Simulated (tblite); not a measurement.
Geometry relaxation, with input and output: C6H9BSSi (part 1 of 4)

System: C6H9BSSi, SMILES [SiH3]SC1=CC=CC=CB1.
Method: GFN2-xTB geometry optimisation, gas phase (tblite 0.8.0).

It belongs to a series of runs on one base structure; here: H on C replaced by SSiH3.

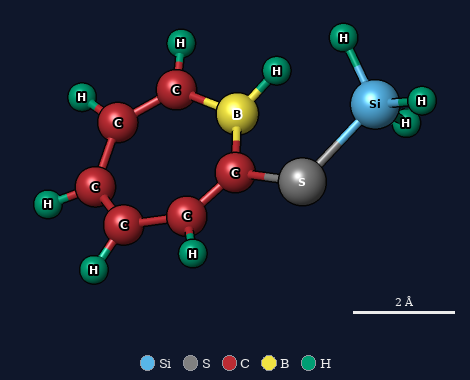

Figure 1. The input geometry (ball-and-stick view, seen at a tilt).

### Summary

- outcome: converged
- total energy: −642.4912 eV
- hardware: 1 CPU thread, shared host
- wall time: 0.82 s
- peak memory: 0.18 GiB

### The input
```
{"job": {"kind": "relax", "xc": "GFN2-xTB", "basis": "xTB"}, "charge": 0, "multiplicity": 1}
Si     3.503500     0.309400    -0.158100
S      2.121800    -1.235500     0.432400
C      0.499100    -0.705100     0.071400
C     -0.459000    -1.541500     0.370900
C     -1.905400    -1.466400     0.234600
C     -2.671500    -0.459600    -0.154900
C     -2.314500     0.921200    -0.554100
C     -1.093900     1.461700    -0.743300
B      0.287600     0.712100    -0.592600
H      3.083900     1.638200     0.325300
H      4.805200     0.034300     0.447600
H      3.509300     0.286400    -1.621400
H     -0.143400    -2.479000     0.838800
H     -2.491800    -2.362800     0.452300
H     -3.732700    -0.655100    -0.179100
H     -3.141000     1.609100    -0.699100
H     -1.085300     2.495000    -1.033700
H      1.219500     1.443800    -0.507600
```

The first line tells a small driver script what to run in tblite; the rest is the geometry in Å.

Command:
```bash
OMP_NUM_THREADS=1 python <driver script> task.json out
```

### Log
```
step      E/eV     max force
  0    -641.78754    4.314
  1    -642.13607    1.665
  2    -642.22521    0.868
  3    -642.28688    0.549
  4    -642.31877    0.542
  5    -642.34819    0.484
  6    -642.36285    0.341
  7    -642.37780    0.308
  8    -642.39166    0.403
  9    -642.40708    0.305
 10    -642.41798    0.213
 11    -642.42680    0.216
 12    -642.43536    0.328
 13    -642.44511    0.383
 14    -642.45424    0.298
 15    -642.45993    0.193
 16    -642.46301    0.140
 17    -642.46549    0.125
 18    -642.46771    0.105
 19    -642.46958    0.109
 20    -642.47133    0.097
 21    -642.47326    0.101
 22    -642.47525    0.098
 23    -642.47671    0.079
 24    -642.47758    0.065
 25    -642.47831    0.075
 26    -642.47931    0.091
 27    -642.48063    0.086
 28    -642.48186    0.075
 29    -642.48258    0.049
 30    -642.48295    0.050
 31    -642.48323    0.042
 32    -642.48354    0.037
 33    -642.48382    0.038
 34    -642.48402    0.032
 35    -642.48419    0.030
 36    -642.48434    0.024
 37    -642.48448    0.027
 38    -642.48462    0.028
 39    -642.48480    0.038
 40    -642.48503    0.042
 41    -642.48529    0.039
 42    -642.48551    0.033
 43    -642.48565    0.028
 44    -642.48576    0.031
 45    -642.48587    0.030
 46    -642.48599    0.032
 47    -642.48614    0.039
 48    -642.48634    0.044
 49    -642.48664    0.049
 50    -642.48710    0.060
 51    -642.48762    0.054
 52    -642.48800    0.037
 53    -642.48823    0.035
 54    -642.48843    0.044
 55    -642.48872    0.054
 56    -642.48909    0.053
 57    -642.48943    0.039
 58    -642.48966    0.031
 59    -642.48983    0.025
 60    -642.48998    0.028
 61    -642.49013    0.029
 62    -642.49025    0.023
 63    -642.49034    0.018
 64    -642.49043    0.018
 65    -642.49052    0.021
 66    -642.49057    0.014
 67    -642.49060    0.015
 68    -642.49063    0.014
 69    -642.49066    0.016
 70    -642.49071    0.018
 71    -642.49075    0.016
 72    -642.49080    0.020
 73    -642.49084    0.021
 74    -642.49090    0.019
 75    -642.49096    0.023
 76    -642.49101    0.019
 77    -642.49105    0.015
 78    -642.49108    0.018
 79    -642.49112    0.018
 80    -642.49116    0.012
 81    -642.49118    0.007
```

### Trajectory as extended XYZ (Å, eV, eV/Å), 45 of the 82 frames kept, from step=0 to step=81
```
18
Properties=species:S:1:pos:R:3:forces:R:3 step=0 energy=-641.78754
Si    3.5035    0.3094   -0.1581    0.1100   0.5450  -0.0750
S     2.1218   -1.2355    0.4324    0.8340  -0.3090   0.3780
C     0.4991   -0.7051    0.0714    0.9920   3.3910  -1.8770
C    -0.4590   -1.5415    0.3709   -3.1540  -2.7310   1.0970
C    -1.9054   -1.4664    0.2346    1.7150  -1.1300   0.2200
C    -2.6715   -0.4596   -0.1549   -0.4820   3.2000  -1.1170
C    -2.3145    0.9212   -0.5541   -0.5950  -1.3080   0.4620
C    -1.0939    1.4617   -0.7433    1.3510  -1.6060  -0.0060
B     0.2876    0.7121   -0.5926   -0.6760   0.6910   1.2950
H     3.0839    1.6382    0.3253    0.2720  -0.3320   0.0710
H     4.8052    0.0343    0.4476   -0.2240  -0.2610  -0.0610
H     3.5093    0.2864   -1.6214    0.0710  -0.0070   0.0980
H    -0.1434   -2.4790    0.8388   -0.1270  -0.0060  -0.0400
H    -2.4918   -2.3628    0.4523    0.6660  -0.0280   0.1810
H    -3.7327   -0.6551   -0.1791   -0.1880   0.1540  -0.0080
H    -3.1410    1.6091   -0.6991   -0.3380  -0.3200   0.0850
H    -1.0853    2.4950   -1.0337    0.1170   0.2870  -0.0610
H     1.2195    1.4438   -0.5076   -0.3440  -0.2310  -0.6440
18
Properties=species:S:1:pos:R:3:forces:R:3 step=2 energy=-642.22521
Si    3.5069    0.3229   -0.1607    0.0840   0.1760  -0.0810
S     2.1348   -1.2393    0.4399   -0.1330   0.2210   0.0300
C     0.4964   -0.6600    0.0413   -0.6080  -0.2060  -0.0760
C    -0.4947   -1.5715    0.3835    0.2190   0.2760  -0.1190
C    -1.8880   -1.4747    0.2314   -0.0660   0.3850  -0.3100
C    -2.6721   -0.4103   -0.1727   -0.0290  -0.2800   0.0100
C    -2.3245    0.9007   -0.5467    0.2740   0.2710  -0.1010
C    -1.0687    1.4283   -0.7439   -0.2370  -0.1990  -0.0510
B     0.2738    0.7334   -0.5613   -0.0520   0.3720   0.7820
H     3.0909    1.6307    0.3281    0.1690  -0.0620   0.1620
H     4.7996    0.0270    0.4461   -0.1290  -0.2490  -0.0350
H     3.5112    0.2862   -1.6190    0.0670  -0.0030   0.0220
H    -0.1441   -2.4864    0.8408   -0.0190  -0.1960   0.0200
H    -2.4762   -2.3638    0.4575    0.3830   0.0410   0.1330
H    -3.7362   -0.6496   -0.1792    0.1270   0.2880  -0.0050
H    -3.1479    1.5995   -0.6971   -0.1060  -0.3080   0.0320
H    -1.0817    2.4936   -1.0329    0.1450  -0.5690   0.1430
H     1.2117    1.4396   -0.5256   -0.0890   0.0420  -0.5560
18
Properties=species:S:1:pos:R:3:forces:R:3 step=4 energy=-642.31877
Si    3.5118    0.3338   -0.1656   -0.0430  -0.1180  -0.0050
S     2.1291   -1.2258    0.4425   -0.2080   0.3050  -0.0740
C     0.4685   -0.6586    0.0315    0.4890   0.1770   0.1520
C    -0.4917   -1.5668    0.3808   -0.3740  -0.3180   0.0350
C    -1.8897   -1.4603    0.2152    0.3190  -0.2520   0.0720
C    -2.6705   -0.4083   -0.1782   -0.1830  -0.0220  -0.0540
C    -2.3210    0.9029   -0.5486   -0.0210  -0.0460  -0.0570
C    -1.0699    1.4125   -0.7464   -0.2100   0.0510   0.1370
B     0.2664    0.7567   -0.5107    0.0250  -0.1240   0.2670
H     3.1022    1.6269    0.3389    0.1000   0.1210   0.1890
H     4.7912    0.0102    0.4438   -0.0330  -0.2370  -0.0080
H     3.5157    0.2861   -1.6181    0.0660   0.0220  -0.0800
H    -0.1463   -2.4970    0.8409   -0.1230   0.1700  -0.1720
H    -2.4498   -2.3601    0.4658    0.1910   0.0750   0.0480
H    -3.7326   -0.6322   -0.1796   -0.0250   0.1720  -0.0050
H    -3.1558    1.5805   -0.6953   -0.1260  -0.0870  -0.0460
H    -1.0725    2.4632   -1.0257    0.0920  -0.0410  -0.0450
H     1.2062    1.4425   -0.5619    0.0650   0.1530  -0.3530
18
Properties=species:S:1:pos:R:3:forces:R:3 step=6 energy=-642.36285
Si    3.5123    0.3364   -0.1690   -0.0440   0.0420   0.0100
S     2.1148   -1.2013    0.4410    0.0560   0.0130   0.0470
C     0.4709   -0.6530    0.0383    0.1140   0.0640   0.3150
C    -0.4975   -1.5722    0.3773    0.1530   0.1450  -0.1070
C    -1.8820   -1.4603    0.2070    0.0200  -0.0670   0.0730
C    -2.6728   -0.4097   -0.1838   -0.0450  -0.0890   0.0180
C    -2.3270    0.8977   -0.5519   -0.0180  -0.0570  -0.0270
C    -1.0747    1.4039   -0.7382   -0.0560   0.0110   0.2610
B     0.2626    0.7681   -0.4657    0.0760  -0.0200  -0.1980
H     3.1163    1.6307    0.3570    0.1160   0.0400   0.1200
H     4.7836   -0.0157    0.4418   -0.0340  -0.2270  -0.0120
H     3.5228    0.2876   -1.6222    0.0570   0.0360  -0.0560
H    -0.1540   -2.4975    0.8318   -0.0360  -0.0110  -0.1180
H    -2.4237   -2.3561    0.4748   -0.0830  -0.1300   0.0510
H    -3.7348   -0.6123   -0.1799   -0.1220  -0.0220   0.0220
H    -3.1686    1.5634   -0.6977   -0.1200   0.0220  -0.1160
H    -1.0616    2.4444   -1.0248    0.0110   0.2240  -0.1170
H     1.2047    1.4523   -0.6063   -0.0460   0.0270  -0.1670
18
Properties=species:S:1:pos:R:3:forces:R:3 step=7 energy=-642.37780
Si    3.5109    0.3377   -0.1698    0.0180   0.1210  -0.0050
S     2.1106   -1.1914    0.4414    0.2370  -0.1420   0.1370
C     0.4776   -0.6488    0.0507   -0.1260   0.1330   0.2010
C    -0.4959   -1.5714    0.3733    0.1920   0.2140  -0.0670
C    -1.8783   -1.4630    0.2066   -0.1320   0.0680   0.0230
C    -2.6752   -0.4136   -0.1851    0.0120  -0.0920   0.0510
C    -2.3313    0.8935   -0.5538   -0.0180   0.0260   0.0020
C    -1.0779    1.4034   -0.7276    0.0320   0.0750   0.1830
B     0.2640    0.7701   -0.4559    0.0080   0.0810  -0.2720
H     3.1246    1.6337    0.3673    0.1220  -0.0130   0.0820
H     4.7801   -0.0319    0.4408   -0.0710  -0.2060  -0.0310
H     3.5271    0.2892   -1.6256    0.0470   0.0450   0.0000
H    -0.1583   -2.4968    0.8244    0.0330  -0.1050  -0.0860
H    -2.4168   -2.3581    0.4794   -0.1050  -0.1540   0.0410
H    -3.7392   -0.6056   -0.1794   -0.0990  -0.1030   0.0320
H    -3.1766    1.5581   -0.7022   -0.0430  -0.0210  -0.1250
H    -1.0573    2.4441   -1.0280   -0.0360   0.1010  -0.0530
H     1.2032    1.4571   -0.6272   -0.0720  -0.0290  -0.1140
18
Properties=species:S:1:pos:R:3:forces:R:3 step=9 energy=-642.40708
Si    3.5103    0.3459   -0.1715    0.1170   0.0770  -0.0030
S     2.1179   -1.1816    0.4511    0.2120  -0.1450   0.1650
C     0.4869   -0.6293    0.0844   -0.2170   0.0960  -0.0670
C    -0.4884   -1.5623    0.3653   -0.0370   0.0930   0.1230
C    -1.8768   -1.4675    0.2093   -0.1650   0.1170   0.0040
C    -2.6821   -0.4232   -0.1847    0.0080   0.0640   0.0720
C    -2.3399    0.8875   -0.5563    0.0640   0.1090   0.0860
C    -1.0840    1.4108   -0.6989   -0.0210   0.0870  -0.1000
B     0.2666    0.7772   -0.4552   -0.0840   0.1500  -0.1440
H     3.1477    1.6394    0.3917    0.0990  -0.0440   0.0310
H     4.7687   -0.0750    0.4366   -0.0940  -0.1340  -0.0630
H     3.5378    0.2956   -1.6314    0.0180   0.0690   0.0900
H    -0.1638   -2.4993    0.8034    0.1300  -0.0750  -0.0980
H    -2.4096   -2.3697    0.4894   -0.0080  -0.0180  -0.0320
H    -3.7520   -0.6009   -0.1763    0.0410  -0.1870   0.0290
H    -3.1928    1.5464   -0.7188    0.0930  -0.0920  -0.1150
H    -1.0525    2.4479   -1.0360   -0.1310  -0.1040   0.1020
H     1.1972    1.4645   -0.6728   -0.0240  -0.0640  -0.0810
18
Properties=species:S:1:pos:R:3:forces:R:3 step=11 energy=-642.42680
Si    3.5160    0.3544   -0.1721    0.0320  -0.0880   0.0530
S     2.1321   -1.1805    0.4666   -0.1430   0.1100   0.0310
C     0.4844   -0.6112    0.1046    0.0350  -0.0280  -0.1320
C    -0.4871   -1.5514    0.3675   -0.1380  -0.0450   0.1600
C    -1.8820   -1.4664    0.2133    0.0250   0.0530   0.0620
C    -2.6878   -0.4242   -0.1802    0.0060   0.0570   0.1010
C    -2.3426    0.8879   -0.5523   -0.0140   0.0200   0.0850
C    -1.0902    1.4193   -0.6847   -0.0170  -0.0240  -0.1790
B     0.2644    0.7893   -0.4625   -0.0260  -0.0300   0.0440
H     3.1701    1.6412    0.4112    0.0660  -0.0110   0.0170
H     4.7559   -0.1139    0.4299    0.0130  -0.0930  -0.0400
H     3.5465    0.3047   -1.6304   -0.0010   0.0840   0.0670
H    -0.1601   -2.5037    0.7817    0.1070   0.0820  -0.1120
H    -2.4052   -2.3779    0.4938    0.0230   0.0920  -0.0840
H    -3.7582   -0.6089   -0.1726    0.0890  -0.1350   0.0040
H    -3.1992    1.5336   -0.7379    0.0750  -0.0260  -0.0870
H    -1.0578    2.4477   -1.0361   -0.1680   0.0190   0.0920
H     1.1921    1.4663   -0.7105    0.0360  -0.0370  -0.0800
18
Properties=species:S:1:pos:R:3:forces:R:3 step=13 energy=-642.44511
Si    3.5236    0.3563   -0.1681   -0.0830  -0.1340   0.0970
S     2.1342   -1.1713    0.4841   -0.3090   0.2170  -0.0670
C     0.4794   -0.5987    0.1127    0.1150  -0.0390  -0.0570
C    -0.4918   -1.5400    0.3804    0.0460  -0.0430  -0.0110
C    -1.8857   -1.4606    0.2223    0.1450   0.0160   0.1030
C    -2.6922   -0.4196   -0.1679    0.0390  -0.0720   0.1010
C    -2.3453    0.8896   -0.5421   -0.0720  -0.0660  -0.0300
C    -1.0967    1.4233   -0.6856    0.0180  -0.0890  -0.0330
B     0.2603    0.7998   -0.4663    0.0560  -0.1140   0.0460
H     3.1966    1.6410    0.4301    0.0500  -0.0080   0.0060
H     4.7457   -0.1578    0.4205    0.1240  -0.0810   0.0040
H     3.5543    0.3202   -1.6238   -0.0170   0.0770   0.0120
H    -0.1472   -2.5032    0.7539    0.0340   0.1120  -0.0210
H    -2.3999   -2.3786    0.4910   -0.0290   0.0610  -0.0640
H    -3.7569   -0.6276   -0.1688    0.0230  -0.0200  -0.0120
H    -3.1996    1.5203   -0.7626   -0.0330   0.0840  -0.0300
H    -1.0769    2.4496   -1.0289   -0.1270   0.1490  -0.0070
H     1.1893    1.4637   -0.7515    0.0210  -0.0510  -0.0350
18
Properties=species:S:1:pos:R:3:forces:R:3 step=15 energy=-642.45993
Si    3.5269    0.3504   -0.1585   -0.0150  -0.0540   0.0600
S     2.1196   -1.1520    0.4970   -0.1030   0.0610  -0.0260
C     0.4784   -0.5891    0.1159   -0.0290   0.0720  -0.0240
C    -0.4914   -1.5305    0.3906    0.1280  -0.0090  -0.1440
C    -1.8817   -1.4548    0.2373    0.0590   0.0090   0.0450
C    -2.6943   -0.4183   -0.1507    0.0530  -0.0650   0.0150
C    -2.3509    0.8878   -0.5350   -0.0270  -0.0430  -0.1170
C    -1.1026    1.4242   -0.6890   -0.0180  -0.0030   0.0750
B     0.2590    0.8042   -0.4699   -0.0200   0.0190  -0.0620
H     3.2241    1.6396    0.4473    0.0450  -0.0410  -0.0030
H     4.7435   -0.2028    0.4117    0.0790  -0.0450  -0.0010
H     3.5600    0.3396   -1.6159   -0.0310   0.0550   0.0360
H    -0.1323   -2.4973    0.7283    0.0170   0.0030   0.1000
H    -2.3972   -2.3757    0.4844   -0.0220  -0.0170   0.0070
H    -3.7538   -0.6468   -0.1658   -0.0170   0.0530   0.0050
H    -3.2012    1.5130   -0.7869   -0.0540   0.0600   0.0470
H    -1.1028    2.4579   -1.0218   -0.0410   0.0160  -0.0320
H     1.1880    1.4571   -0.7899   -0.0040  -0.0710   0.0180
18
Properties=species:S:1:pos:R:3:forces:R:3 step=17 energy=-642.46549
Si    3.5275    0.3445   -0.1519    0.0730  -0.0040   0.0110
S     2.1088   -1.1424    0.4991    0.0750  -0.0460   0.0330
C     0.4772   -0.5825    0.1142   -0.0740   0.0530  -0.0440
C    -0.4858   -1.5295    0.3857   -0.0070  -0.0250  -0.0620
C    -1.8763   -1.4539    0.2445   -0.0420  -0.0090  -0.0440
C    -2.6925   -0.4206   -0.1453    0.0130   0.0050  -0.0530
C    -2.3544    0.8845   -0.5396   -0.0010   0.0070  -0.0460
C    -1.1061    1.4251   -0.6869   -0.0570   0.0580   0.0100
B     0.2570    0.8061   -0.4744   -0.0680   0.0760  -0.0720
H     3.2346    1.6367    0.4519    0.0410  -0.0380   0.0100
H     4.7479   -0.2180    0.4090    0.0100  -0.0260  -0.0170
H     3.5594    0.3488   -1.6109   -0.0310   0.0380   0.0600
H    -0.1265   -2.4945    0.7271    0.0400  -0.0090   0.0850
H    -2.3971   -2.3748    0.4826    0.0290  -0.0180   0.0440
H    -3.7528   -0.6493   -0.1645    0.0150   0.0350   0.0290
H    -3.2043    1.5143   -0.7906   -0.0140  -0.0210   0.0550
H    -1.1133    2.4608   -1.0212   -0.0120  -0.0480  -0.0100
H     1.1880    1.4510   -0.7995    0.0110  -0.0290   0.0110
```

Hardware: one thread of Intel Xeon Platinum 8488C. The machine was shared with other jobs.
